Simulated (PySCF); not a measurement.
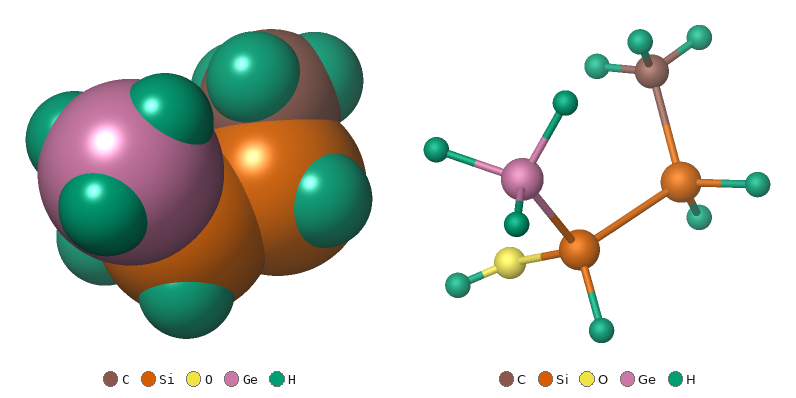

Two views of one molecule.

Geometry: an end point of a reaction path computed with GFN2-xTB.

What does the picture show?

Formula CH₁₀GeOSi₂. As SMILES it reads `C[SiH2][Si@H](O)[GeH3]`. Among its groups: Si–H bond, Si–O bond. Coordination: 1 C tetrahedral; 2 Si tetrahedral; 1 O bent; 1 Ge tetrahedral.

Time and hardware: the PBE0/pcSseg-1 NMR shielding run behind this (15 atoms in its input) took 33 s (wall time) on one thread of Intel Xeon Platinum 8488C, with a peak memory of 0.84 GiB. The host was shared with other jobs.
